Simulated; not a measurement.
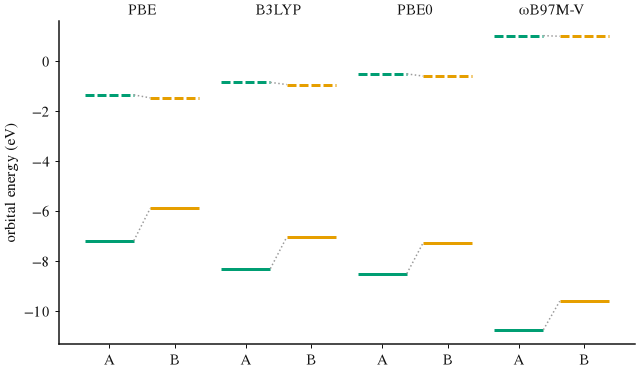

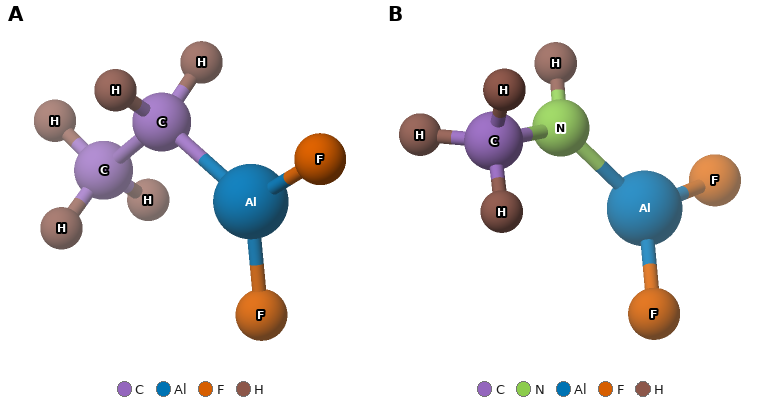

One change: A, C₂H₅AlF₂ (SMILES C[CH2][Al]([F])[F]), becomes B, CH₄AlF₂N (SMILES C[NH][Al]([F])[F]). C₂H₅ on Al is replaced by CH₄N (bound through N). HOMO (solid) and LUMO (dashed) computed in def2-TZVPP at PBE0-D4/def2-TZVP geometries, both minima by their frequencies, gas phase. Empty levels above zero depend strongly on the basis.

> What does the change do to HOMO and LUMO?

PBE: the HOMO rises by 1.29 eV, the LUMO falls by 0.12 eV, and the separation goes from 5.83 to 4.42 eV. B3LYP: the HOMO rises by 1.26 eV, the LUMO falls by 0.09 eV, and the separation goes from 7.45 to 6.10 eV. PBE0: the HOMO rises by 1.24 eV, the LUMO falls by 0.09 eV, and the separation goes from 7.99 to 6.66 eV. ωB97M-V: the HOMO rises by 1.14 eV, the LUMO falls by 0.02 eV, and the separation goes from 11.77 to 10.60 eV.

> Do the functionals agree on the effect?

They agree on the direction for both levels; the HOMO shift lies between 1.14 and 1.29 eV and the LUMO shift between −0.12 and −0.02 eV, while the separations themselves differ by up to 6.2 eV between functionals.

Caveats: one conformer of each flexible molecule.
